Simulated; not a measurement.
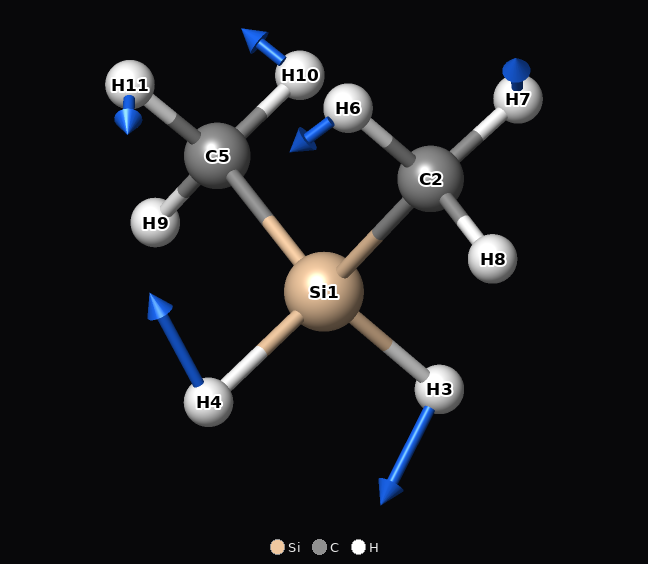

The arrows show one normal mode. Harmonic vibrations computed with RKS PBE0-D4/def2-TZVP at a stationary point of the same level.

Q: Describe the motion.

A: Mostly C–Si–H bending.

Q: Estimate its harmonic wavenumber.

A: 461 cm⁻¹; it is mode 4 of 27 counted from the lowest.

Timing: the PBE0-D4/def2-TZVP vibrational analysis behind this (11 atoms in its input) took 30 s of wall time on 8 threads of Arm Neoverse V2. The host was shared, so the time is rough. The program was a development build.
